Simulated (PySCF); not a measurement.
# C₇H₁₀: a tour of settings, part 2 of 2

PySCF 2.14.0. Atoms count from 0. The steps go on from the part before.

**6. J couplings: PW91/pcseg-1**

What the job is given:

```
{"job": {"kind": "j", "xc": "PW91", "basis": "pcseg-1", "grid": 4}, "charge": 0, "multiplicity": 1}
C      3.596762    -0.150724    -0.210044
C      2.292312    -0.362872    -0.043481
C      1.323366     0.701704    -0.024987
C     -0.008853     0.586998     0.137041
C     -0.742656    -0.635900     0.325825
C     -2.066280    -0.746541     0.487444
C     -3.078515     0.347582     0.509483
H      4.310840    -0.955894    -0.221220
H      3.993192     0.843054    -0.340762
H      1.933230    -1.374328     0.083782
H      1.737179     1.694568    -0.157084
H     -0.590144     1.499144     0.124657
H     -0.160620    -1.547211     0.338167
H     -2.484394    -1.737122     0.620616
H     -2.634066     1.328268     0.375028
H     -3.614911     0.334838     1.458971
H     -3.813438     0.186467    -0.280068
```

Level: PW91/pcseg-1 indirect spin-spin coupling, non-relativistic, gas phase.

Log:

```text
coarse grid: 13808 points
cycle   1  E = -272.3767548066  dE =  6.064e-01  |g| = 5.534e-01  |ddm| = 4.366e+00
cycle   2  E = -272.3048775079  dE =  7.188e-02  |g| = 7.509e-01  |ddm| = 1.485e+00
cycle   3  E = -272.4680579451  dE = -1.632e-01  |g| = 8.702e-02  |ddm| = 9.297e-01
cycle   4  E = -272.4690964735  dE = -1.039e-03  |g| = 6.355e-02  |ddm| = 1.634e-01
cycle   5  E = -272.4702214313  dE = -1.125e-03  |g| = 1.001e-02  |ddm| = 7.318e-02
cycle   6  E = -272.4702354637  dE = -1.403e-05  |g| = 6.657e-03  |ddm| = 1.789e-02
cycle   7  E = -272.4702469174  dE = -1.145e-05  |g| = 2.791e-03  |ddm| = 1.029e-02
cycle   8  E = -272.4702494087  dE = -2.491e-06  |g| = 3.397e-04  |ddm| = 3.608e-03
final grid: 357336 points
cycle   9  E = -272.5336500934  dE = -4.469e-05  |g| = 1.076e-02  |ddm| = 6.365e-02
cycle  10  E = -272.5336209503  dE =  2.914e-05  |g| = 1.471e-02  |ddm| = 2.661e-02
cycle  11  E = -272.5336807194  dE = -5.977e-05  |g| = 2.700e-03  |ddm| = 1.718e-02
cycle  12  E = -272.5336829833  dE = -2.264e-06  |g| = 4.911e-04  |ddm| = 3.551e-03
cycle  13  E = -272.5336830448  dE = -6.145e-08  |g| = 2.200e-04  |ddm| = 7.557e-04
cycle  14  E = -272.5336830568  dE = -1.208e-08  |g| = 7.062e-05  |ddm| = 2.819e-04
cycle  15  E = -272.5336830581  dE = -1.274e-09  |g| = 2.321e-05  |ddm| = 9.969e-05
cycle  16  E = -272.5336830582  dE = -1.278e-10  |g| = 1.210e-05  |ddm| = 3.950e-05
converged SCF energy = -272.5336830582

Indirect spin-spin couplings (Hz)
  i      j    bonds     total        FC       PSO       DSO        SD
  0 C    1 C    1     86.378    95.117    -8.883     0.144         -
  0 C    2 C    2     -0.581    -0.635     0.096    -0.042         -
  0 C    3 C    3      8.970     8.356     0.697    -0.084         -
  0 C    4 C    4     -1.667    -1.628     0.005    -0.044         -
  0 C    5 C    5      2.123     2.072     0.098    -0.048         -
  0 C    6 C    6     -0.379    -0.378     0.035    -0.036         -
  0 C    7 H    1    159.477   158.761     0.148     0.568         -
  0 C    8 H    1    155.211   154.511     0.094     0.606         -
  0 C    9 H    2     -0.976     0.752    -1.209    -0.519         -
  0 C   10 H    3      5.107     5.347    -0.221    -0.019         -
  0 C   11 H    4     -1.414    -1.457     0.361    -0.318         -
  0 C   12 H    5      0.216     0.232     0.105    -0.121         -
  0 C   13 H    6     -0.975    -0.925     0.115    -0.165         -
  0 C   15 H    7      1.157     1.207     0.093    -0.143         -
  0 C   16 H    7      1.160     1.210     0.093    -0.143         -
  1 C    2 C    1     68.711    71.824    -3.338     0.225         -
  1 C    3 C    2     -1.179    -1.253     0.099    -0.025         -
  1 C    4 C    3      5.647     5.707    -0.093     0.032         -
  1 C    5 C    4     -1.641    -1.612     0.008    -0.037         -
  1 C    6 C    5      0.525     0.558    -0.000    -0.033         -
  1 C    7 H    2     -0.350     1.421    -1.237    -0.534         -
  1 C    8 H    2     -1.328     0.550    -1.364    -0.514         -
  1 C    9 H    1    147.839   146.867     0.061     0.911         -
  1 C   10 H    2      2.404     3.131    -0.476    -0.251         -
  1 C   11 H    3      7.565     7.814     0.196    -0.445         -
  1 C   12 H    4     -0.244    -0.307    -0.270     0.333         -
  1 C   13 H    5      0.711     0.766     0.071    -0.125         -
  1 C   15 H    6     -0.991    -0.931     0.083    -0.144         -
  1 C   16 H    6     -0.994    -0.934     0.083    -0.144         -
  2 C    3 C    1     90.446    98.601    -8.360     0.205         -
  2 C    4 C    2     -1.080    -1.070     0.011    -0.020         -
  2 C    5 C    3      8.713     8.016     0.771    -0.074         -
  2 C    6 C    4     -0.732    -0.697     0.008    -0.043         -
  2 C    7 H    3     10.218    10.479     0.224    -0.486         -
  2 C    8 H    3      6.754     6.888    -0.159     0.025         -
  2 C    9 H    2      3.872     4.538    -0.404    -0.261         -
  2 C   10 H    1    150.166   149.126     0.128     0.911         -
  2 C   11 H    2     -2.026    -0.469    -1.218    -0.339         -
  2 C   12 H    3      2.955     3.211    -0.270     0.013         -
  2 C   13 H    4     -1.463    -1.517     0.358    -0.304         -
  2 C   15 H    5      2.192     2.248     0.152    -0.207         -
  2 C   16 H    5      2.197     2.253     0.152    -0.207         -
  3 C    4 C    1     71.201    74.364    -3.400     0.237         -
  3 C    5 C    2     -1.365    -1.513     0.174    -0.027         -
  3 C    6 C    3      4.932     5.039    -0.120     0.014         -
  3 C    7 H    4     -0.819    -0.818     0.319    -0.321         -
  3 C    8 H    4     -1.798    -1.846     0.297    -0.248         -
  3 C    9 H    3      2.351     2.596    -0.232    -0.012         -
  3 C   10 H    2     -1.451     0.099    -1.190    -0.360         -
  3 C   11 H    1    147.964   146.885     0.125     0.955         -
  3 C   12 H    2      2.667     3.345    -0.459    -0.219         -
  3 C   13 H    3      7.338     7.603     0.193    -0.458         -
  3 C   15 H    4     -2.268    -2.161     0.068    -0.175         -
  3 C   16 H    4     -2.272    -2.165     0.068    -0.174         -
  4 C    5 C    1     89.714    98.225    -8.703     0.193         -
  4 C    6 C    2     -0.732    -0.309    -0.376    -0.046         -
  4 C    7 H    5      0.691     0.760     0.076    -0.145         -
  4 C    8 H    5      0.820     0.910     0.103    -0.193         -
  4 C    9 H    4     -0.211    -0.284    -0.248     0.320         -
  4 C   10 H    3      7.236     7.499     0.181    -0.443         -
  4 C   11 H    2      1.959     2.623    -0.443    -0.221         -
  4 C   12 H    1    147.610   146.421     0.223     0.967         -
  4 C   13 H    2     -0.709     0.897    -1.211    -0.395         -
  4 C   14 H    3      3.307     3.652    -0.342    -0.003         -
  4 C   15 H    3      6.755     6.965     0.152    -0.362         -
  4 C   16 H    3      6.740     6.950     0.152    -0.362         -
  5 C    6 C    1     52.122    53.440    -1.496     0.178         -
  5 C    7 H    6     -0.998    -0.959     0.117    -0.156         -
  5 C    8 H    6     -0.942    -0.886     0.122    -0.177         -
  5 C    9 H    5      0.225     0.233     0.069    -0.077         -
  5 C   10 H    4     -1.270    -1.319     0.354    -0.306         -
  5 C   11 H    3      3.802     4.054    -0.248    -0.003         -
  5 C   12 H    2     -1.658    -0.019    -1.258    -0.381         -
  5 C   13 H    1    153.592   152.659     0.114     0.818         -
  5 C   14 H    2     -2.760    -2.425    -0.127    -0.208         -
  5 C   15 H    2     -6.679    -6.560     0.056    -0.176         -
  5 C   16 H    2     -6.683    -6.564     0.057    -0.176         -
  6 C    7 H    7      0.183     0.228     0.090    -0.136         -
  6 C    8 H    7      0.177     0.217     0.075    -0.116         -
  6 C   10 H    5      0.303     0.358     0.095    -0.150         -
  6 C   12 H    3      6.919     7.206     0.196    -0.483         -
  6 C   13 H    2      3.195     3.443     0.064    -0.313         -
  6 C   14 H    1    133.278   131.713     0.897     0.667         -
  6 C   15 H    1    134.097   132.491     0.988     0.619         -
  6 C   16 H    1    134.097   132.490     0.988     0.619         -
  7 H    8 H    2     -0.456     0.361     2.756    -3.573         -
  7 H    9 H    3      7.208     7.677     0.155    -0.624         -
  7 H   10 H    4     -1.470    -0.769     1.049    -1.750         -
  7 H   11 H    5      0.794     1.226     0.839    -1.271         -
  7 H   12 H    6     -0.155    -0.076     0.156    -0.234         -
  7 H   13 H    7      0.285     0.459     0.313    -0.487         -
  7 H   14 H    8     -0.200    -0.008     0.319    -0.510         -
  7 H   15 H    8     -0.770    -0.583     0.337    -0.524         -
  7 H   16 H    8     -0.772    -0.584     0.337    -0.525         -
  8 H    9 H    3     10.928    12.563     1.661    -3.296         -
  8 H   11 H    5      0.591     0.829     0.507    -0.746         -
  8 H   12 H    6     -0.369    -0.072     0.529    -0.827         -
  8 H   13 H    7      0.183     0.438     0.445    -0.700         -
  8 H   15 H    8     -0.718    -0.541     0.315    -0.491         -
  8 H   16 H    8     -0.719    -0.542     0.315    -0.491         -
  9 H   10 H    3      7.183     8.385     1.780    -2.982         -
  9 H   11 H    4     -1.520    -0.834     1.056    -1.742         -
  9 H   12 H    5      0.979    -0.144    -2.214     3.337         -
  9 H   14 H    7     -0.161     0.001     0.330    -0.493         -
 10 H   11 H    3      8.034     8.235    -0.153    -0.049         -
 10 H   12 H    4     -1.522    -0.826     1.061    -1.757         -
 10 H   13 H    5      1.046     1.473     0.860    -1.287         -
 10 H   15 H    6     -1.230    -0.985     0.480    -0.725         -
 10 H   16 H    6     -1.232    -0.987     0.480    -0.725         -
 11 H   12 H    3      7.758     8.930     1.731    -2.902         -
 11 H   13 H    4     -1.738    -1.019     1.077    -1.795         -
 11 H   14 H    5      0.922    -0.170    -2.330     3.422         -
 11 H   15 H    5      0.324     0.438     0.305    -0.419         -
 11 H   16 H    5      0.326     0.438     0.303    -0.416         -
 12 H   13 H    3      8.135     8.404    -0.130    -0.139         -
 12 H   14 H    4     -1.233    -0.514     1.043    -1.762         -
 12 H   15 H    4     -2.688    -2.120     0.997    -1.565         -
 12 H   16 H    4     -2.697    -2.129     0.997    -1.566         -
 13 H   14 H    3      8.796     9.874     1.874    -2.953         -
 13 H   15 H    3      3.017     3.184     0.534    -0.700         -
 13 H   16 H    3      3.006     3.173     0.535    -0.703         -
 14 H   15 H    2    -10.489    -9.958     2.123    -2.653         -
 14 H   16 H    2    -10.492    -9.962     2.123    -2.653         -
 15 H   16 H    2    -15.349   -14.882     2.195    -2.663         -
```

Run time: 33 s. Hardware: 1 thread of Arm Neoverse V1, shared host; peak memory 0.58 GiB.

This basis has no tight s functions, so the Fermi-contact terms are rough.

Beyond four bonds or across contacts, the largest of 1 Hz or more: C2–H16 2.2 Hz, C2–H15 2.2 Hz, C0–C5 2.1 Hz, H10–H16 -1.2 Hz.

Couplings of 1 Hz or more over one to four bonds, nine at most for each number, with means over like pairs (isotopes 13C, 1H):

```csv
pair,bonds,J (Hz),Fermi contact (Hz),dihedral (°)
C0–H7,1,159.5,158.8,–
C0–H8,1,155.2,154.5,–
C5–H13,1,153.6,152.7,–
C2–H10,1,150.2,149.1,–
C3–H11,1,148.0,146.9,–
C1–H9,1,147.8,146.9,–
C4–H12,1,147.6,146.4,–
C6–H14,1,133.8,132.2,–
C2–C3,1,90.4,98.6,–
H14–H15,2,-12.1,-11.6,–
C5–H14,2,-5.4,-5.2,–
C2–H9,2,3.9,4.5,–
C6–H13,2,3.2,3.4,–
C3–H12,2,2.7,3.3,–
C1–H10,2,2.4,3.1,–
C2–H11,2,-2.0,-0.5,–
C4–H11,2,2.0,2.6,–
C5–H12,2,-1.7,0.0,–
H8–H9,3,10.9,12.6,180
C2–H7,3,10.2,10.5,180
C0–C3,3,9.0,8.4,-180
C2–C5,3,8.7,8.0,180
H12–H13,3,8.1,8.4,0
H10–H11,3,8.0,8.2,0
H11–H12,3,7.8,8.9,-180
C1–H11,3,7.6,7.8,180
C3–H13,3,7.3,7.6,-180
H12–H14,4,-2.2,-1.6,–
C3–H8,4,-1.8,-1.8,–
H11–H13,4,-1.7,-1.0,–
C0–C4,4,-1.7,-1.6,–
C1–C5,4,-1.6,-1.6,–
H10–H12,4,-1.5,-0.8,–
H9–H11,4,-1.5,-0.8,–
C3–H15,4,-1.5,-1.4,–
H7–H10,4,-1.5,-0.8,–
```

The spin-dipole term was not solved, so all couplings lack that part.

Shifts (PBE0/pcSseg-1, scaled to CDCl3) and these couplings together give the proton spectrum at 400 MHz below.

1H NMR δ 6.89 (dtt, J = 10.9, 7.2, 1.2 Hz, 1H), 6.53 (t of quint of d, J = 7.9, 2.0, 1.0 Hz, 1H), 6.33 (tt, J = 7.9, 1.6 Hz, 1H), 5.96 (ddq, J = 8.0, 7.2, 1.3 Hz, 1H), 5.65 (dqt, J = 8.1, 4.9, 1.4 Hz, 1H), 5.30 (d, J = 10.9 Hz, 1H), 5.26 (dd, J = 7.2, 1.5 Hz, 1H), 1.98 (dd, J = 4.9, 2.2 Hz, 3H).

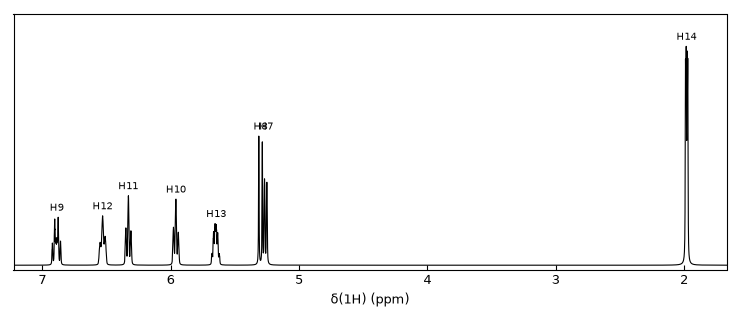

Simulated proton spectrum at 400 MHz, by exact diagonalisation of each spin system; lines 1.2 Hz wide, exchangeable protons uncoupled.

**7. Side by side: NMR shifts**

Shifts (ppm) of some atoms, chosen among heavy atoms and hydrogens apart, means over like atoms, with basis size and wall time:

```csv
run,C1,C2,C5,C3,C6,H13,H14,functions,time
PBE0/pcSseg-1,139.7,137.3,137.2,130.8,16.6,5.88,1.99,169,20 s
B3LYP/pcSseg-1 in chloroform,141.3,138.1,140.8,132.6,17.2,5.97,2.05,169,21 s
```

**8. Run by run: electronic excitations**

Excitations and ground-state properties, with basis size and wall time:

```csv
run,lowest singlet (eV),brightest (eV),f,gap (eV),α (Å³),μ (D),functions,time
PBE0/def2-SVPD,4.69,4.69,0.949,4.80,15.38,0.69,220,29 s
WP04/ANO-RCC-VDZP,4.64,4.64,0.894,3.96,13.56,0.62,148,20 s
```

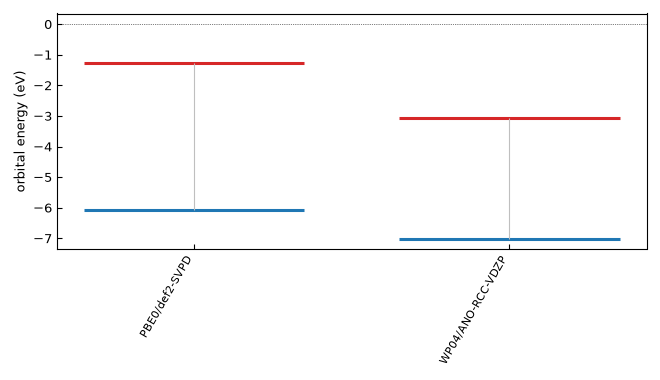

HOMO (blue) and LUMO (red) run by run.

**9. Summary of results**

The summary covers parts 1 to 2.

| quantity | value |
| --- | --- |
| 13C shifts against TMS (PBE0/pcSseg-1) | 139.7, 137.3, 137.2, 130.8, 130.4, 125.1, 16.6 ppm |
| 1H shifts against TMS (PBE0/pcSseg-1, means over atoms taken as alike) | 7.19, 6.82, 6.60, 6.21, 5.88, 5.51, 5.46, 1.99 ppm |
| lowest singlet (PBE0/def2-SVPD) | 4.69 eV (265 nm), f = 0.949 |
| lowest triplet | 2.48 eV |
| largest coupling of the table (PW91/pcseg-1) | 1J(C,H) C0–H7, 159.5 Hz |
| range of the shift of C5 | 137.2 to 140.8 ppm |
| range of the lowest singlet | 4.64 to 4.69 eV |

What this shows: Single values in the summary come from the first sound run of each kind (PBE0/pcSseg-1; PBE0/def2-SVPD; PW91/pcseg-1), which need not be the best level. At PBE0/pcSseg-1: The largest span, 242 ppm, is at C1, where the paramagnetic term is -208 ppm. The lowest singlet, at 4.69 eV, is HOMO→LUMO 0.97 and is bright. The lowest triplet lies 2.20 eV below the lowest singlet (triplets in Tamm-Dancoff, singlets in full TDDFT). Of the pairs tabulated at PW91/pcseg-1, C0–H7 couples most strongly (159.5 Hz; Fermi contact 158.8 Hz). Couplings across rotatable bonds belong to this one conformer; where others are populated, the observed values are averages. In ppm, C5 moves most: its shift spreads over 3.7 ppm, from 137.2 (PBE0/pcSseg-1) to 140.8 (B3LYP/pcSseg-1 in chloroform). Each shift counts from a reference computed in the same medium, and that reference moves with the solvent too, so shifts and shieldings show the solvent's effect differently. The lowest singlet runs from 4.64 eV (WP04/ANO-RCC-VDZP) to 4.69 eV (PBE0/def2-SVPD), while the orbital gap spans 3.96 to 4.80 eV. The lowest state need not be the same one in every run. The runs solved for a few states only, so the brightest column depends on that window. Couplings from bases without tight functions are rough.
